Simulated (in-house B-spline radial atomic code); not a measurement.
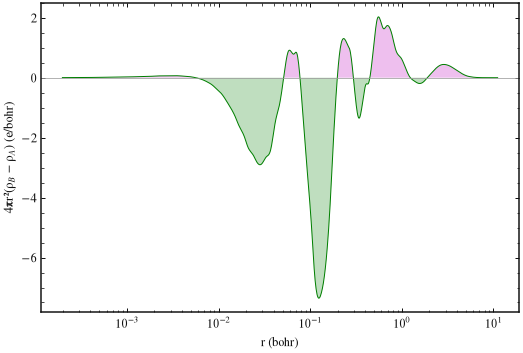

Two charge states of mendelevium were computed: Md²⁺ in [Ne] 3s2 3p5 3d10 4s2 4p6 4d10 4f14 5s2 5p6 5d10 5f13 6s2 6p6 7s1 (3p1/2: 2, 3p3/2: 3, 5f5/2: 5.5714, 5f7/2: 7.4286); Md³⁺ in [Rn] 5f12 (open shells shared over both j by 2j + 1). Level of theory: Dirac-Hartree-Fock, average of configuration, Fermi nucleus, basis-set limit. Computed with an in-house B-spline radial code.

The plot shows the radial density of run B less that of run A; on the logarithmic r axis, areas aren't charges.

Which run is A and which is B? Where does the charge move?

A is Md³⁺ in [Rn] 5f12 (open shells shared over both j by 2j + 1); B is Md²⁺ in [Ne] 3s2 3p5 3d10 4s2 4p6 4d10 4f14 5s2 5p6 5d10 5f13 6s2 6p6 7s1 (3p1/2: 2, 3p3/2: 3, 5f5/2: 5.5714, 5f7/2: 7.4286). B holds 1.8 electrons more than A where the difference is positive (most at r = 0.56 bohr) and 0.78 electrons fewer where it is negative (most at r = 0.12 bohr), a net change of +1. The energy of B less that of A is 5554 eV.

Cost: two timed runs behind this took 1.3 s of wall time each, on one thread (processor not recorded).
